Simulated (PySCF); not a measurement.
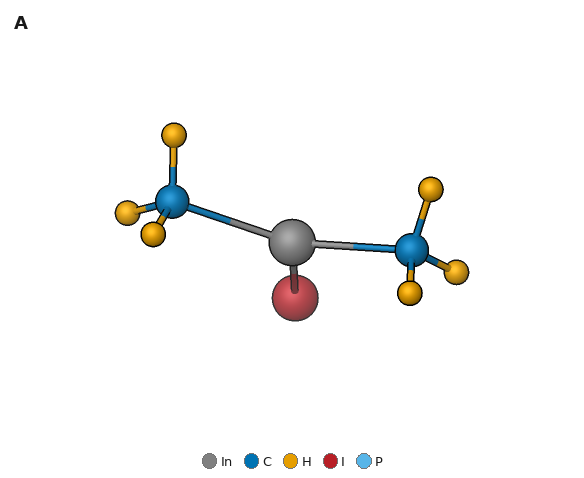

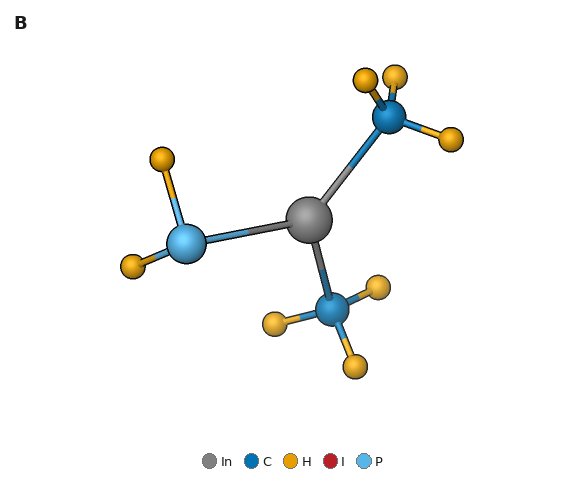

Two related species, optimised with PBE0-D3(BJ)/def2-SVP; properties computed with PySCF 2.14.0. Both: charge 0, singlet.

Question. What are A and B?

Answer. A is InMe2I, B is InMe2(PH2).

Compare them. With PBE0/def2-SVPD, core potentials on I, In: dipole moment (D), HOMO–LUMO gap (eV), HOMO energy (Kohn–Sham orbital) (eV), lowest vertical singlet excitation (eV), mean static polarisability (bohr³). With PBE0-D3(BJ)/def2-SVP: mean In–C length (Å).

| quantity | A | B |
| --- | --- | --- |
| dipole moment (D) | 3.59 | 1.54 |
| HOMO–LUMO gap (eV) | 5.53 | 5.46 |
| HOMO energy (Kohn–Sham orbital) (eV) | −6.95 | −6.61 |
| lowest vertical singlet excitation (eV) | 4.33 | 4.31 |
| mean static polarisability (bohr³) | 102.6 | 95.7 |
| mean In–C length (Å) | 2.153 | 2.168 |

Each is one conformer, and no frequency run is at hand to confirm it as a minimum.

Wall times with 10 to 12 atoms in the input: PBE0-D3(BJ)/def2-SVP geometry optimisation (2 runs), 34 to 91 s each; TDDFT PBE0/def2-SVPD (2 runs), 63 to 75 s each. They ran on one thread (processor not recorded). Each time covers all that its run computed.
